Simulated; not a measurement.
Single-point calculation, with input and output: CmSe$_{2}$

System: CmSe$_{2}$ (C2/m, 3 atoms in the cell).
Method: DFT PBE+U, scalar-relativistic, plane waves, PAW, Ueff = 8 eV on Cm atom 1 f.

The structure was built on a prototype by a generator; it need not be a known phase. The run did not end well. It belongs to a series of runs on one base structure; here: random orbitals: harmonics, low filling.

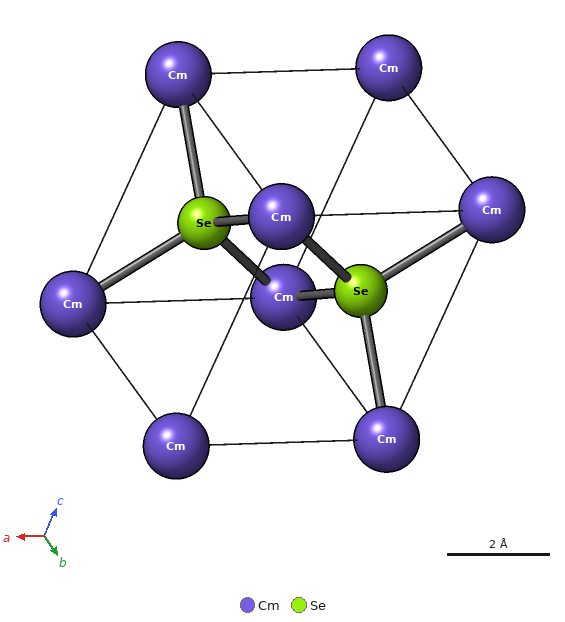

**Figure 1.** The input geometry (ball-and-stick view of the reduced cell, seen at an oblique angle). Near neighbours in the crystal (not all of them lie inside the picture): Cm has 8 Se at 3.04 to 3.05 Å; Se has 4 Cm at 3.04 to 3.05 Å.

### The input
```yaml
crystal:
  lattice:
    - [4.3578504903, -2.3864263412, -0.8906917656]
    - [4.3578504903, 2.3864263412, -0.8906917656]
    - [-1.7323305213, 0.0, 4.4899330751]
  atoms:
    - { symbol: Cm, position: [0.0, 0.0, 0.0], spin: 2.0 }
    - { symbol: Se, position: [0.7506626681, 0.7506626681, 0.251010951] }
    - { symbol: Se, position: [0.2493373319, 0.2493373319, 0.748989049] }
basis:
  ecutwfc: 420
  ecutrho_ratio: 4
kpoints:
  mp_grid: { grid: [5, 5, 5] }
hamiltonian:
  xc: pbe
  hubbard:
    sites:
      - { site: 0, l: f, u_eff: 8.0, starting_ns: [{ spin: up, occupation_matrix: s0up }, { spin: down, occupation_matrix: s0down }] }
    double_counting: amf
    occupation_matrices:
      s0up:
        matrix:
          - [0.97, 0.0, 0.0, 0.0, 0.0, 0.0, 0.0]
          - [0.0, 0.97, 0.0, 0.0, 0.0, 0.0, 0.0]
          - [0.0, 0.0, 0.02, 0.0, 0.0, 0.0, 0.0]
          - [0.0, 0.0, 0.0, 0.97, 0.0, 0.0, 0.0]
          - [0.0, 0.0, 0.0, 0.0, 0.97, 0.0, 0.0]
          - [0.0, 0.0, 0.0, 0.0, 0.0, 0.02, 0.0]
          - [0.0, 0.0, 0.0, 0.0, 0.0, 0.0, 0.02]
      s0down:
        matrix:
          - [0.97, 0.0, 0.0, 0.0, 0.0, 0.0, 0.0]
          - [0.0, 0.02, 0.0, 0.0, 0.0, 0.0, 0.0]
          - [0.0, 0.0, 0.02, 0.0, 0.0, 0.0, 0.0]
          - [0.0, 0.0, 0.0, 0.97, 0.0, 0.0, 0.0]
          - [0.0, 0.0, 0.0, 0.0, 0.02, 0.0, 0.0]
          - [0.0, 0.0, 0.0, 0.0, 0.0, 0.02, 0.0]
          - [0.0, 0.0, 0.0, 0.0, 0.0, 0.0, 0.02]
    ns_hold: { iters: 5 }
scf:
  occupations: { method: gaussian, width: 0.05 }
  lower_state_search: "off"
  max_iter: 150
output:
  forces: true
  stress: true
  eigenvalues: true
  populations: true
  hubbard: { sites: [{ site: 0, l: f }] }
magnetization:
  spin_polarized: true
```

Hardware: 2 threads of Arm Neoverse N1, 60 GiB of memory available, shared host.

Launch command:
```bash
dft run input.yaml --threads 2 --pin off --max-ram 3072MiB --backend cpu --events-out ev --progress --plain --runs-dir out
```

### Output
```
Cm: projections on atomic orbitals take those of the free atom [Xe 4f14 5d10] 5f7 6s2 6p6 6d1 7s2, of charge +0.00 (hamiltonian.pseudopotentials.projection_atoms); the dataset's partial waves leave at most 1.5e-4 of an orbital's norm unspanned inside its sphere
Se: projections on atomic orbitals take those of the free atom [Ar] 3d10 4s2 4p4, of charge +0.00 (hamiltonian.pseudopotentials.projection_atoms); the dataset's partial waves leave at most 2.3e-6 of an orbital's norm unspanned inside its sphere
Engine: dft, aarch64-unknown-linux-gnu
Pseudopotentials: kind: paw
Pseudopotential: Cm, paw, valence charge 18, recommended cutoff 420 eV (normal), Cm.paw
Pseudopotential: Se, paw, valence charge 16, recommended cutoff 420 eV (normal), Se.paw
Functional definition: PBE
  parameter kappa = 0.804
  parameter beta = 0.06672455060314922
  exchange = pbe_x(kappa = kappa, mu = beta*pi^2/3)
  correlation = pbe_c(beta = beta)
Crystal: 3 atoms, lattice volume = 86.023 Å³
Basis set: ecut = 420 eV, 1655 PW (Γ), exchange–correlation on 72×72×72 points (8 copies of the dense FFT grid, shifted against one another)
Bands: 32, of which v1, the nominal top of the filled ones, is band 25 counted from 1 (24 counted from 0)
Symmetry: 4 space group operations
Space group: C2/m (ITA 12), of the structure as read, at distance tolerance 4.4e-5 Å
Magnetic group: BNS 12.58 (UNI 65), of the structure as read, at distance tolerance 4.4e-5 Å
k-points: 39 of 125
Non-local potential: Cm, projectors of the file, l = 0: 3, l = 1: 2, l = 2: 2, l = 3: 3
Non-local potential: Se, projectors of the file, l = 0: 2, l = 1: 2, l = 2: 3, l = 3: 1
PAW form: soft (Blöchl's): semilocal exchange-correlation on the pseudo side does not see the compensation charge
PAW one-centre angular grid: Cm, 590 points (default); XC on 64 Gauss nodes
PAW one-centre angular grid: Se, 590 points (default); XC on 64 Gauss nodes
Initial density: superposition of atomic densities (chi_scale 0.1, normalization cell, long waves kept (reshape's long-wave potential 0.00 eV rms))
Starting moments: Σ|m| = 2 μB on 1 of 3 sites
Initial wavefunctions: pseudopotential atomic-orbital guess
Functional: x = pbe(κ = 0.804, μ = 0.2195149727645171), c = pbe(β = 0.06672455060314922)
SCF iter   1: F=—  HF=-27149.038950 eV  |F-HF|=—  |Δ(HF+E_count)|=         —  Δρ=3.09e-1 (↑6.97e-2 ↓3.09e-1)  dr2=1.65e2  dr2_m=1.55e1  M=-2.232 μB ∫|m|=2.603 μB  β_m=0.30  ethr=3.10e-3  ⟨swp⟩=5.6  Hψ=8265  notcnv=0
preconditioner: auto → Kerker (q_TF=auto, 2.492 Å⁻¹)  [metal: Δε(μ)=0.006 eV  Ē_g=6.833 eV  σ=0.050 eV  W_gap=0.07  n_scr=14 (ndim 8)  ℏωp=18.8 eV  f_vac=0.059  D(μ)=2.97/eV (n_scr^D=14)]
spin=Collinear: Kerker preconditioning applied to the charge; magnetization (m = ρ↑ − ρ↓) channel mixes plain (no charge-response kernel on spin).
SCF iter   2: F=—  HF=-27143.707705 eV  |F-HF|=—  |Δ(HF+E_count)|=    5.33e0  Δρ=1.46e-1 (↑4.66e-2 ↓1.46e-1)  dr2=2.39e1  dr2_m=3.23e0  M=2.000 μB ∫|m|=2.028 μB  β_m=1.00  ethr=3.10e-3  ⟨swp⟩=4.1  Hψ=7510  notcnv=0  defer=138
preconditioner: auto → none  [insulator: Δε(μ)=0.962 eV  Ē_g=11.362 eV  σ=0.050 eV  W_gap=1.00  n_scr=14 (ndim 8)  ℏωp=21.2 eV  f_vac=0.051  D(μ)=0.00/eV (n_scr^D=0)  ε∞_Penn≈4.5]
SCF iter   3: F=—  HF=-27139.290201 eV  |F-HF|=—  |Δ(HF+E_count)|=    4.42e0  Δρ=6.34e-2 (↑5.84e-2 ↓6.34e-2)  dr2=1.26e1  dr2_m=1.43e-2  M=2.000 μB ∫|m|=2.066 μB  β_m=1.00  ethr=3.10e-3  ⟨swp⟩=3.2  Hψ=5887  notcnv=0  defer=119
SCF iter   4: F=—  HF=-27140.264905 eV  |F-HF|=—  |Δ(HF+E_count)|=   9.75e-1  Δρ=1.23e-1 (↑2.51e-2 ↓1.23e-1)  dr2=1.23e1  dr2_m=3.95e0  M=0.075 μB ∫|m|=1.477 μB  β_m=0.30  ethr=3.10e-3  ⟨swp⟩=4.0  Hψ=6163  notcnv=0  defer=131
SCF iter   5: F=—  HF=-27139.420673 eV  |F-HF|=—  |Δ(HF+E_count)|=   8.44e-1  Δρ=4.36e-2 (↑1.60e-2 ↓4.36e-2)  dr2=1.10e0  dr2_m=6.44e-1  M=0.729 μB ∫|m|=1.510 μB  β_m=0.30  ethr=3.10e-3  ⟨swp⟩=2.7  Hψ=4995  notcnv=0  defer=98
SCF iter   6: F=—  HF=-27139.720437 eV  |F-HF|=—  |Δ(HF+E_count)|=   3.00e-1  Δρ=3.94e-2 (↑1.22e-2 ↓3.94e-2)  dr2=3.03e0  dr2_m=1.75e-1  M=1.601 μB ∫|m|=1.787 μB  β_m=1.00  ethr=2.20e-3  ⟨swp⟩=2.0  Hψ=3545  notcnv=0  defer=97
Mixer restart at iter 6: flushing history
SCF iter   7: F=—  HF=-27139.942943 eV  |F-HF|=—  |Δ(HF+E_count)|=         —  Δρ=2.44e-2 (↑2.44e-2 ↓1.87e-2)  dr2=4.45e-2  dr2_m=3.61e-1  M=1.027 μB ∫|m|=1.531 μB  β_m=0.30  ethr=2.20e-3  ⟨swp⟩=1.5  Hψ=2578  notcnv=0  defer=97
SCF iter   8: F=—  HF=-27141.224463 eV  |F-HF|=—  |Δ(HF+E_count)|=    1.28e0  Δρ=6.27e-2 (↑1.81e-2 ↓6.27e-2)  dr2=2.60e0  dr2_m=1.24e0  M=0.348 μB ∫|m|=1.495 μB  β_m=0.30  ethr=8.89e-5  ⟨swp⟩=2.1  Hψ=4671  notcnv=0  defer=98
SCF iter   9: F=—  HF=-27142.477021 eV  |F-HF|=—  |Δ(HF+E_count)|=    1.25e0  Δρ=6.62e-2 (↑1.11e-2 ↓6.62e-2)  dr2=4.14e0  dr2_m=1.06e0  M=0.085 μB ∫|m|=1.559 μB  β_m=0.30  ethr=8.89e-5  ⟨swp⟩=2.6  Hψ=5307  notcnv=0  defer=99
SCF iter  10: F=—  HF=-27143.450784 eV  |F-HF|=—  |Δ(HF+E_count)|=   9.74e-1  Δρ=5.91e-2 (↑8.91e-3 ↓5.91e-2)  dr2=4.54e0  dr2_m=6.18e-1  M=0.023 μB ∫|m|=1.589 μB  β_m=0.30  ethr=8.89e-5  ⟨swp⟩=2.1  Hψ=4455  notcnv=0  defer=123
SCF iter  11: F=—  HF=-27144.028703 eV  |F-HF|=—  |Δ(HF+E_count)|=   5.78e-1  Δρ=5.23e-2 (↑1.39e-2 ↓5.23e-2)  dr2=4.70e0  dr2_m=3.29e-1  M=0.007 μB ∫|m|=1.603 μB  β_m=0.30  ethr=8.89e-5  ⟨swp⟩=1.9  Hψ=2926  notcnv=0  defer=119
SCF iter  12: F=—  HF=-27144.695929 eV  |F-HF|=—  |Δ(HF+E_count)|=   6.67e-1  Δρ=5.09e-2 (↑2.24e-2 ↓5.09e-2)  dr2=5.85e0  dr2_m=1.79e-1  M=-0.001 μB ∫|m|=1.609 μB  β_m=0.30  ethr=8.89e-5  ⟨swp⟩=2.7  Hψ=4703  notcnv=0  defer=120
SCF iter  13: F=—  HF=-27144.739243 eV  |F-HF|=—  |Δ(HF+E_count)|=   4.33e-2  Δρ=4.59e-2 (↑2.50e-2 ↓4.59e-2)  dr2=5.57e0  dr2_m=9.70e-2  M=-0.007 μB ∫|m|=1.617 μB  β_m=0.30  ethr=8.89e-5  ⟨swp⟩=2.1  Hψ=3408  notcnv=0  defer=116
Mixer restart at iter 13: flushing history
spin-set hold released at iteration 13 (site moments contracting): the magnetisation degrees of freedom join the quasi-Newton model from the next iteration; the mixer history was flushed
SCF iter  14: F=—  HF=-27143.286699 eV  |F-HF|=—  |Δ(HF+E_count)|=    1.45e0  Δρ=2.55e-2 (↑2.55e-2 ↓1.37e-2)  dr2=8.83e-1  dr2_m=1.08e-1  M=-0.164 μB ∫|m|=1.627 μB  β_m=0.27  ethr=8.89e-5  ⟨swp⟩=5.8  Hψ=9616  notcnv=0  defer=167
SCF iter  15: F=—  HF=-27143.230303 eV  |F-HF|=—  |Δ(HF+E_count)|=   5.64e-2  Δρ=1.67e-2 (↑5.94e-3 ↓1.67e-2)  dr2=4.30e-1  dr2_m=3.01e-2  M=-0.071 μB ∫|m|=1.644 μB  β_m=0.35  ethr=8.89e-5  ⟨swp⟩=4.3  Hψ=5953  notcnv=0  defer=165
SCF iter  16: F=—  HF=-27143.156447 eV  |F-HF|=—  |Δ(HF+E_count)|=   7.39e-2  Δρ=1.07e-2 (↑1.07e-2 ↓4.85e-3)  dr2=1.24e-1  dr2_m=2.50e-2  M=-0.161 μB ∫|m|=1.645 μB  β_m=0.34  ethr=8.89e-5  ⟨swp⟩=4.2  Hψ=6318  notcnv=0  defer=170
SCF iter  17: F=—  HF=-27143.187674 eV  |F-HF|=—  |Δ(HF+E_count)|=   3.12e-2  Δρ=1.60e-2 (↑1.60e-2 ↓3.42e-3)  dr2=3.74e-1  dr2_m=3.92e-2  M=-0.236 μB ∫|m|=1.638 μB  β_m=0.50  ethr=8.89e-5  ⟨swp⟩=2.4  Hψ=3818  notcnv=0  defer=168
SCF iter  18: F=—  HF=-27143.290763 eV  |F-HF|=—  |Δ(HF+E_count)|=   1.03e-1  Δρ=3.11e-2 (↑3.11e-2 ↓3.94e-3)  dr2=1.25e0  dr2_m=1.74e-1  M=-0.469 μB ∫|m|=1.695 μB  β_m=0.43  ethr=8.89e-5  ⟨swp⟩=2.4  Hψ=3311  notcnv=0  defer=165  recentre
SCF iter  19: F=—  HF=-27143.276869 eV  |F-HF|=—  |Δ(HF+E_count)|=   1.39e-2  Δρ=2.86e-2 (↑2.86e-2 ↓3.58e-3)  dr2=1.05e0  dr2_m=1.50e-1  M=-0.447 μB ∫|m|=1.688 μB  β_m=0.37  ethr=8.89e-5  ⟨swp⟩=2.3  Hψ=2996  notcnv=0  defer=171
SCF iter  20: F=—  HF=-27143.196474 eV  |F-HF|=—  |Δ(HF+E_count)|=   8.04e-2  Δρ=8.95e-3 (↑8.95e-3 ↓2.83e-3)  dr2=5.53e-2  dr2_m=2.56e-2  M=-0.271 μB ∫|m|=1.656 μB  β_m=0.67  ethr=8.89e-5  ⟨swp⟩=3.5  Hψ=4746  notcnv=0  defer=170
SCF iter  21: F=—  HF=-27143.190517 eV  |F-HF|=—  |Δ(HF+E_count)|=   5.96e-3  Δρ=3.11e-3 (↑1.28e-3 ↓3.11e-3)  dr2=1.06e-2  dr2_m=2.25e-3  M=-0.157 μB ∫|m|=1.672 μB  β_m=0.31  ethr=8.89e-5  ⟨swp⟩=2.6  Hψ=3606  notcnv=0  defer=170
SCF iter  22: F=—  HF=-27143.199872 eV  |F-HF|=—  |Δ(HF+E_count)|=   9.36e-3  Δρ=1.94e-3 (↑1.94e-3 ↓5.71e-4)  dr2=4.72e-3  dr2_m=7.16e-4  M=-0.096 μB ∫|m|=1.662 μB  β_m=0.30  ethr=2.12e-5  ⟨swp⟩=2.6  Hψ=3902  notcnv=0  defer=168
SCF iter  23: F=—  HF=-27143.216839 eV  |F-HF|=—  |Δ(HF+E_count)|=   1.70e-2  Δρ=1.21e-3 (↑1.21e-3 ↓5.26e-4)  dr2=5.15e-4  dr2_m=3.99e-4  M=-0.063 μB ∫|m|=1.650 μB  β_m=0.83  ethr=9.44e-6  ⟨swp⟩=3.2  Hψ=4499  notcnv=0  defer=170
SCF iter  24: F=—  HF=-27143.238799 eV  |F-HF|=—  |Δ(HF+E_count)|=   2.20e-2  Δρ=2.87e-3 (↑2.47e-3 ↓2.87e-3)  dr2=2.93e-2  dr2_m=6.40e-4  M=-0.014 μB ∫|m|=1.623 μB  β_m=0.67  ethr=1.03e-6  ⟨swp⟩=3.4  Hψ=5678  notcnv=0  defer=171  recentre
SCF iter  25: F=—  HF=-27143.249377 eV  |F-HF|=—  |Δ(HF+E_count)|=   1.06e-2  Δρ=9.69e-4 (↑9.69e-4 ↓5.04e-4)  dr2=3.99e-4  dr2_m=3.24e-4  M=-0.017 μB ∫|m|=1.612 μB  β_m=0.96  ethr=1.03e-6  ⟨swp⟩=3.4  Hψ=6075  notcnv=0  defer=170
SCF iter  26: F=—  HF=-27143.262587 eV  |F-HF|=—  |Δ(HF+E_count)|=   1.32e-2  Δρ=1.01e-3 (↑1.01e-3 ↓6.57e-4)  dr2=6.48e-4  dr2_m=3.67e-4  M=-0.004 μB ∫|m|=1.600 μB  β_m=0.98  ethr=7.99e-7  ⟨swp⟩=3.0  Hψ=5183  notcnv=0  defer=166
SCF iter  27: F=—  HF=-27143.278187 eV  |F-HF|=—  |Δ(HF+E_count)|=   1.56e-2  Δρ=2.22e-3 (↑2.22e-3 ↓9.34e-4)  dr2=9.75e-3  dr2_m=6.28e-4  M=-0.020 μB ∫|m|=1.578 μB  β_m=0.13  ethr=7.99e-7  ⟨swp⟩=3.6  Hψ=5287  notcnv=0  defer=166  recentre
SCF iter  28: F=—  HF=-27143.275118 eV  |F-HF|=—  |Δ(HF+E_count)|=   3.07e-3  Δρ=1.12e-3 (↑1.12e-3 ↓5.20e-4)  dr2=3.62e-4  dr2_m=3.78e-4  M=-0.028 μB ∫|m|=1.592 μB  β_m=0.99  ethr=7.99e-7  ⟨swp⟩=3.0  Hψ=4834  notcnv=0  defer=166
SCF iter  29: F=—  HF=-27143.245245 eV  |F-HF|=—  |Δ(HF+E_count)|=   2.99e-2  Δρ=2.60e-3 (↑2.60e-3 ↓6.22e-4)  dr2=5.28e-3  dr2_m=1.84e-3  M=-0.052 μB ∫|m|=1.598 μB  β_m=0.05  ethr=7.25e-7  ⟨swp⟩=4.2  Hψ=6408  notcnv=0  defer=166
SCF iter  30: F=—  HF=-27143.254530 eV  |F-HF|=—  |Δ(HF+E_count)|=   9.29e-3  Δρ=1.04e-3 (↑1.04e-3 ↓4.21e-4)  dr2=3.31e-4  dr2_m=3.26e-4  M=-0.024 μB ∫|m|=1.609 μB  β_m=0.97  ethr=7.25e-7  ⟨swp⟩=3.3  Hψ=5246  notcnv=0  defer=165
SCF iter  31: F=—  HF=-27143.333325 eV  |F-HF|=—  |Δ(HF+E_count)|=   7.88e-2  Δρ=1.62e-3 (↑1.04e-3 ↓1.62e-3)  dr2=2.23e-3  dr2_m=9.77e-4  M=0.037 μB ∫|m|=1.542 μB  β_m=0.76  ethr=6.61e-7  ⟨swp⟩=4.8  Hψ=7717  notcnv=0  defer=165
SCF iter  32: F=—  HF=-27143.397503 eV  |F-HF|=—  |Δ(HF+E_count)|=   6.42e-2  Δρ=5.65e-3 (↑5.65e-3 ↓1.48e-3)  dr2=2.24e-2  dr2_m=9.59e-3  M=0.097 μB ∫|m|=1.526 μB  β_m=0.69  ethr=6.61e-7  ⟨swp⟩=4.2  Hψ=6903  notcnv=0  defer=162  recentre
SCF iter  33: F=—  HF=-27143.390509 eV  |F-HF|=—  |Δ(HF+E_count)|=   6.99e-3  Δρ=3.08e-3 (↑2.79e-3 ↓3.08e-3)  dr2=8.60e-4  dr2_m=6.57e-3  M=0.072 μB ∫|m|=1.527 μB  β_m=0.54  ethr=6.61e-7  ⟨swp⟩=3.0  Hψ=5745  notcnv=0  defer=163
SCF iter  34: F=—  HF=-27143.439789 eV  |F-HF|=—  |Δ(HF+E_count)|=   4.93e-2  Δρ=7.36e-3 (↑7.36e-3 ↓3.33e-3)  dr2=2.07e-2  dr2_m=2.19e-2  M=0.130 μB ∫|m|=1.499 μB  β_m=1.00  ethr=6.61e-7  ⟨swp⟩=5.0  Hψ=7239  notcnv=0  defer=163  recentre
SCF iter  35: F=—  HF=-27143.410801 eV  |F-HF|=—  |Δ(HF+E_count)|=   2.90e-2  Δρ=3.64e-3 (↑2.56e-3 ↓3.64e-3)  dr2=4.62e-3  dr2_m=7.03e-3  M=0.073 μB ∫|m|=1.511 μB  β_m=0.24  ethr=6.61e-7  ⟨swp⟩=3.5  Hψ=6455  notcnv=0  defer=166
SCF iter  36: F=—  HF=-27143.434701 eV  |F-HF|=—  |Δ(HF+E_count)|=   2.39e-2  Δρ=5.34e-3 (↑5.34e-3 ↓2.47e-3)  dr2=1.11e-2  dr2_m=1.15e-2  M=0.175 μB ∫|m|=1.466 μB  β_m=1.00  ethr=6.61e-7  ⟨swp⟩=4.2  Hψ=6772  notcnv=0  defer=168
SCF iter  37: F=—  HF=-27143.412936 eV  |F-HF|=—  |Δ(HF+E_count)|=   2.18e-2  Δρ=5.28e-3 (↑5.28e-3 ↓1.36e-3)  dr2=1.90e-2  dr2_m=8.36e-3  M=0.136 μB ∫|m|=1.504 μB  β_m=0.29  ethr=6.61e-7  ⟨swp⟩=4.2  Hψ=6037  notcnv=0  defer=167
SCF iter  38: F=—  HF=-27143.451186 eV  |F-HF|=—  |Δ(HF+E_count)|=   3.83e-2  Δρ=4.81e-3 (↑4.81e-3 ↓1.98e-3)  dr2=9.14e-3  dr2_m=8.83e-3  M=0.210 μB ∫|m|=1.450 μB  β_m=0.30  ethr=6.61e-7  ⟨swp⟩=4.5  Hψ=6936  notcnv=0  defer=166
SCF iter  39: F=—  HF=-27143.466447 eV  |F-HF|=—  |Δ(HF+E_count)|=   1.53e-2  Δρ=6.15e-3 (↑3.18e-3 ↓6.15e-3)  dr2=2.05e-2  dr2_m=1.50e-2  M=0.260 μB ∫|m|=1.387 μB  β_m=0.25  ethr=6.61e-7  ⟨swp⟩=4.3  Hψ=7091  notcnv=0  defer=151
SCF iter  40: F=—  HF=-27143.588938 eV  |F-HF|=—  |Δ(HF+E_count)|=   1.22e-1  Δρ=1.32e-2 (↑8.17e-3 ↓1.32e-2)  dr2=3.29e-2  dr2_m=8.95e-2  M=0.494 μB ∫|m|=1.387 μB  β_m=0.61  ethr=6.61e-7  ⟨swp⟩=4.5  Hψ=7883  notcnv=0  defer=156  recentre
SCF iter  41: F=—  HF=-27143.510439 eV  |F-HF|=—  |Δ(HF+E_count)|=   7.85e-2  Δρ=6.83e-3 (↑6.32e-3 ↓6.83e-3)  dr2=1.34e-3  dr2_m=3.37e-2  M=0.282 μB ∫|m|=1.406 μB  β_m=0.15  ethr=6.61e-7  ⟨swp⟩=4.4  Hψ=7246  notcnv=0  defer=160
SCF iter  42: F=—  HF=-27143.491418 eV  |F-HF|=—  |Δ(HF+E_count)|=   1.90e-2  Δρ=1.15e-2 (↑7.05e-3 ↓1.15e-2)  dr2=3.38e-2  dr2_m=6.32e-2  M=0.316 μB ∫|m|=1.403 μB  β_m=0.36  ethr=6.61e-7  ⟨swp⟩=4.3  Hψ=7163  notcnv=0  defer=163  recentre
SCF iter  43: F=—  HF=-27143.456356 eV  |F-HF|=—  |Δ(HF+E_count)|=   3.51e-2  Δρ=1.03e-2 (↑4.70e-3 ↓1.03e-2)  dr2=3.99e-2  dr2_m=4.37e-2  M=0.260 μB ∫|m|=1.522 μB  β_m=0.56  ethr=6.61e-7  ⟨swp⟩=4.8  Hψ=7802  notcnv=0  defer=165
SCF iter  44: F=—  HF=-27143.551359 eV  |F-HF|=—  |Δ(HF+E_count)|=   9.50e-2  Δρ=1.29e-2 (↑6.45e-3 ↓1.29e-2)  dr2=5.30e-2  dr2_m=7.30e-2  M=0.351 μB ∫|m|=1.377 μB  β_m=0.86  ethr=6.61e-7  ⟨swp⟩=4.6  Hψ=7560  notcnv=0  defer=164
SCF iter  45: F=—  HF=-27143.533901 eV  |F-HF|=—  |Δ(HF+E_count)|=   1.75e-2  Δρ=1.10e-2 (↑6.09e-3 ↓1.10e-2)  dr2=3.28e-2  dr2_m=5.71e-2  M=0.292 μB ∫|m|=1.399 μB  β_m=0.93  ethr=6.61e-7  ⟨swp⟩=3.4  Hψ=5374  notcnv=0  defer=163
```

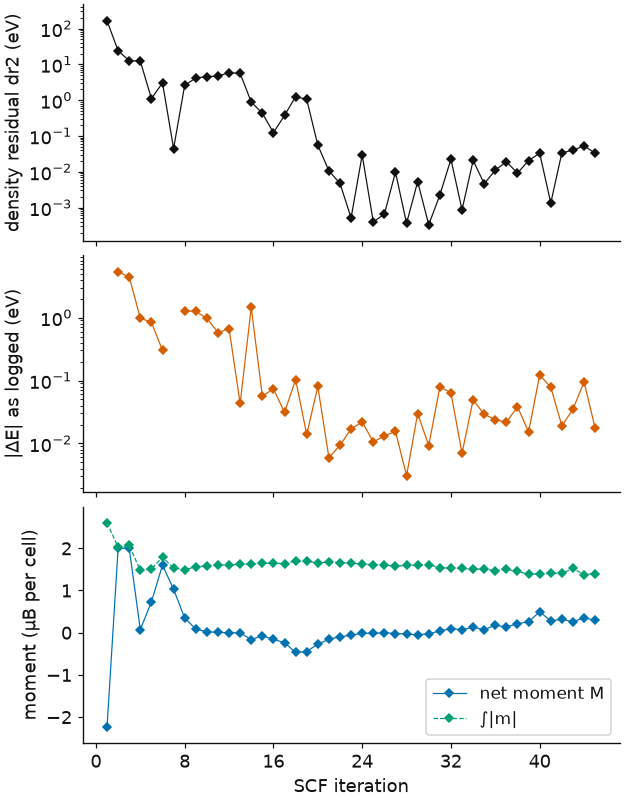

**Figure 2.** Convergence of the self-consistent field: density residual dr2, size of the energy change and magnetic moment against the SCF iteration. The run ended after 45 iterations. The net moment goes from −2.2 to 0.3 μB per cell, with excursions between −2.2 and 2.0 on the way.

```
Error: SIGTERM received: cancelled by the caller after 45 completed SCF iterations
```

### Outcome

```json
{"quantity": "outcome", "value": "stopped at the time limit"}
{"quantity": "space group (tolerance 0.01 Å)", "value": "C2/m (12)"}
{"quantity": "wall time", "value": "65 s (CPU time 2 min)"}
{"quantity": "peak memory", "value": "0.57 GiB"}
```

The run was cut off by its time limit, so the output is incomplete.
